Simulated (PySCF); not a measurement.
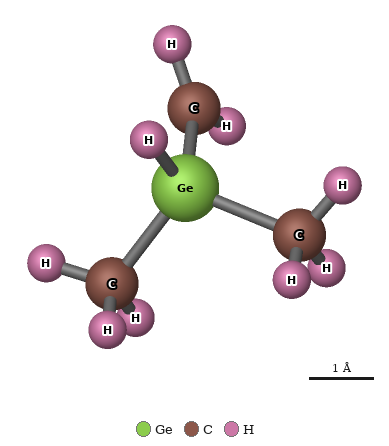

The input geometry (ball-and-stick view, seen at a tilt). Sticks mark near contacts. Bond lengths as drawn: C–Ge 1.93 to 1.99 Å, C–H 1.06 to 1.10 Å and Ge–H 1.50 Å.

## C3H9Ge: geometry relaxation

The run: geometry relaxation of C3H9Ge, multiplicity 2, SMILES [CH2][GeH]([CH3])[CH3]. Method and program: PBE0-D3(BJ)/def2-SVP geometry optimisation, gas phase (PySCF 2.14.0).

What the program printed
```
step   0  E = -2195.92890738  max force = 0.022075
step   1  E = -2195.93172334  max force = 0.006219
step   2  E = -2195.93188844  max force = 0.001183
step   3  E = -2195.93191333  max force = 0.000365
step   4  E = -2195.93191665  max force = 0.000245
optimisation converged
```

Trajectory as extended XYZ (Å, eV, eV/Å), 5 frames, from step=0 to step=4
```
13
Properties=species:S:1:pos:R:3:forces:R:3 step=0 energy=-59754.26917
Ge    0.2968   -0.0384   -0.4708   -0.8597   0.1984   0.5005
C    -1.3281   -1.1759   -0.2898    0.9291   0.7656   0.1994
C     1.2777   -0.1322    1.2168    0.4497   0.1911  -0.0391
C    -0.1899    1.7898   -0.8602   -0.6856  -0.5336   1.1351
H     1.1426   -0.5187   -1.6165    0.4676  -0.3415  -0.5209
H    -1.9549   -0.8018    0.5179   -0.1957   0.1128   0.3154
H    -1.9028   -1.1808   -1.1987   -0.4379   0.0096  -0.7495
H    -1.0157   -2.1869   -0.0642    0.1249  -0.6128   0.1719
H     2.2159    0.4492    1.1883   -0.1065  -0.0596  -0.1409
H     0.6983    0.2593    2.0546   -0.3309   0.1197   0.1457
H     1.5401   -1.1658    1.4559    0.0428  -0.2944   0.0020
H    -0.9196    2.3253   -0.2357    0.0762  -0.0912   0.0126
H     0.1500    2.3594   -1.6901    0.5261   0.5358  -1.0323
13
Properties=species:S:1:pos:R:3:forces:R:3 step=1 energy=-59754.34580
Ge    0.2240   -0.0477   -0.4871    0.3198   0.0240  -0.0928
C    -1.2759   -1.2341   -0.1125   -0.1792  -0.1164  -0.0481
C     1.4129   -0.0040    1.0737   -0.1795  -0.0824   0.1260
C    -0.4172    1.7242   -0.8938    0.1137   0.0085  -0.1461
H     1.0347   -0.5811   -1.7046   -0.1288   0.0654   0.1032
H    -1.8780   -0.8520    0.7269    0.0391   0.0063  -0.0235
H    -1.9268   -1.3046   -0.9988    0.0151  -0.0106   0.0693
H    -0.9297   -2.2483    0.1429    0.0171   0.0624  -0.0094
H     2.3059    0.6106    0.9069    0.0392   0.0584  -0.0826
H     0.8667    0.4061    1.9383    0.0370  -0.0068  -0.0160
H     1.7329   -1.0266    1.3272    0.0109   0.0144  -0.0134
H    -1.1463    2.2385   -0.2623   -0.0702   0.0289   0.0600
H    -0.0481    2.3058   -1.7485   -0.0343  -0.0521   0.0734
13
Properties=species:S:1:pos:R:3:forces:R:3 step=2 energy=-59754.35029
Ge    0.2299   -0.0475   -0.4876    0.0599  -0.0125  -0.0001
C    -1.2791   -1.2359   -0.1157   -0.0436  -0.0026  -0.0420
C     1.4089   -0.0051    1.0773   -0.0525  -0.0273   0.0608
C    -0.4096    1.7239   -0.8956    0.0035   0.0092   0.0075
H     1.0282   -0.5757   -1.7023   -0.0160   0.0007  -0.0066
H    -1.8751   -0.8512    0.7255    0.0155   0.0086   0.0080
H    -1.9342   -1.3093   -0.9964   -0.0006  -0.0026   0.0126
H    -0.9283   -2.2467    0.1403    0.0203   0.0086   0.0068
H     2.2989    0.6144    0.8973   -0.0073   0.0057  -0.0275
H     0.8674    0.4068    1.9427    0.0145   0.0031  -0.0068
H     1.7349   -1.0256    1.3298    0.0158   0.0091  -0.0069
H    -1.1437    2.2321   -0.2598    0.0002   0.0018  -0.0127
H    -0.0431    2.3067   -1.7471   -0.0097  -0.0017   0.0069
13
Properties=species:S:1:pos:R:3:forces:R:3 step=3 energy=-59754.35097
Ge    0.2323   -0.0488   -0.4880   -0.0155  -0.0006   0.0143
C    -1.2796   -1.2350   -0.1181   -0.0081   0.0098  -0.0188
C     1.4057   -0.0079    1.0805   -0.0043  -0.0078   0.0096
C    -0.4074    1.7236   -0.8943    0.0022   0.0027   0.0173
H     1.0258   -0.5755   -1.7047    0.0101  -0.0044  -0.0126
H    -1.8699   -0.8481    0.7260    0.0049   0.0008   0.0082
H    -1.9383   -1.3097   -0.9953   -0.0034  -0.0019  -0.0003
H    -0.9246   -2.2440    0.1388    0.0045  -0.0042   0.0068
H     2.2921    0.6149    0.8926   -0.0036  -0.0010  -0.0006
H     0.8669    0.4052    1.9464   -0.0006   0.0036  -0.0031
H     1.7380   -1.0264    1.3322    0.0098   0.0034  -0.0029
H    -1.1441    2.2326   -0.2620    0.0022  -0.0084  -0.0051
H    -0.0418    2.3061   -1.7457    0.0017   0.0080  -0.0127
13
Properties=species:S:1:pos:R:3:forces:R:3 step=4 energy=-59754.35106
Ge    0.2326   -0.0495   -0.4884   -0.0126  -0.0043  -0.0011
C    -1.2806   -1.2344   -0.1191    0.0017   0.0066  -0.0062
C     1.4049   -0.0089    1.0812    0.0032  -0.0021  -0.0037
C    -0.4057    1.7236   -0.8940    0.0065   0.0002   0.0084
H     1.0267   -0.5756   -1.7059    0.0053  -0.0024  -0.0006
H    -1.8683   -0.8465    0.7266    0.0014  -0.0011   0.0035
H    -1.9410   -1.3094   -0.9950   -0.0011  -0.0002   0.0001
H    -0.9250   -2.2430    0.1386   -0.0009  -0.0015   0.0025
H     2.2898    0.6157    0.8918   -0.0008   0.0012   0.0028
H     0.8660    0.4044    1.9467   -0.0025   0.0004   0.0002
H     1.7407   -1.0262    1.3326    0.0037   0.0009  -0.0008
H    -1.1439    2.2297   -0.2615   -0.0021   0.0011  -0.0035
H    -0.0411    2.3073   -1.7454   -0.0018   0.0012  -0.0018
```

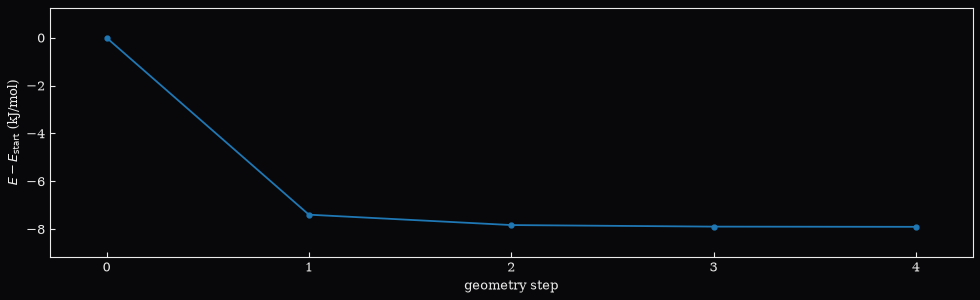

Progress of the relaxation, step by step (steps are counted from 0).

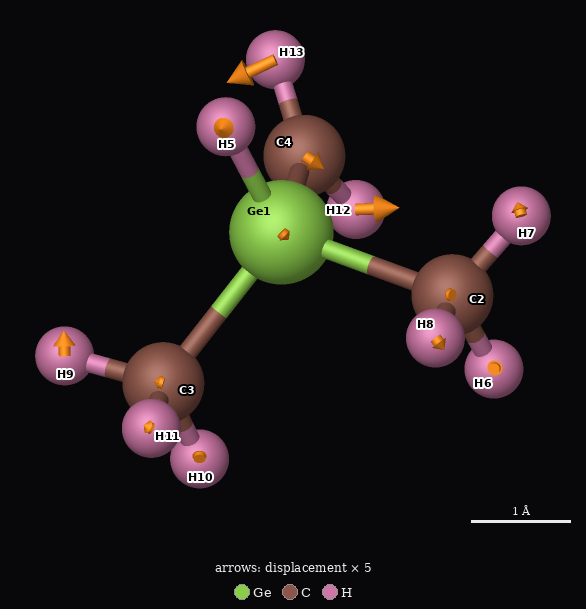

The starting structure with the displacements as orange arrows, magnified 5 times (ball-and-stick view, seen at a tilt). The two geometries are laid on each other by the best rigid fit. After 4 geometry steps the energy has fallen by 7.90 kJ/mol. Largest force component: 1.1 eV/Å at the start, 0.013 eV/Å at the end. The atom that moves furthest after the best rigid fit is H13 (0.11 Å). By element the largest moves are H 0.11 Å, C 0.05 Å, Ge 0.02 Å. Among the contacts that change: Ge1–H5 1.503 → 1.546 Å, Ge1–C2 1.992 → 1.957 Å, C4–H13 1.062 → 1.095 Å, C2–H7 1.075 → 1.099 Å. Among the angles that change: Ge1–C4–H13 125.8° → 122.9°, Ge1–C3–H10 112.3° → 110.2°, H9–C3–H10 106.4° → 108.4°. (Atoms are counted from 1 in the order of the input.)

This output came from the following input.

The input
```
{"job": {"xc": "PBE0", "basis": "def2-SVP", "d3": "d3bj", "grid": 2, "kind": "geom", "shake": 0.01}, "charge": 0, "multiplicity": 2}
Ge     0.296788    -0.038388    -0.470757
C     -1.328152    -1.175914    -0.289834
C      1.277688    -0.132233     1.216784
C     -0.189944     1.789827    -0.860205
H      1.142614    -0.518717    -1.616459
H     -1.954952    -0.801811     0.517865
H     -1.902789    -1.180780    -1.198744
H     -1.015724    -2.186925    -0.064204
H      2.215855     0.449240     1.188301
H      0.698275     0.259334     2.054581
H      1.540149    -1.165756     1.455923
H     -0.919620     2.325314    -0.235717
H      0.150021     2.359437    -1.690132
```

The first line tells a small driver script what to run in PySCF; the rest is the geometry in Å.

Command:
```bash
OMP_NUM_THREADS=1 python <driver script> task.json out
```

Key numbers

```tsv
quantity	value
outcome	converged
total energy	−2195.931917 hartree
⟨S²⟩	0.755
dipole moment	0.55 D
point group	C1
hardware	1 CPU thread, shared host
wall time	58 s
peak memory	0.65 GiB
```

Hardware used: one thread of Arm Neoverse V1. The machine was shared with other jobs.
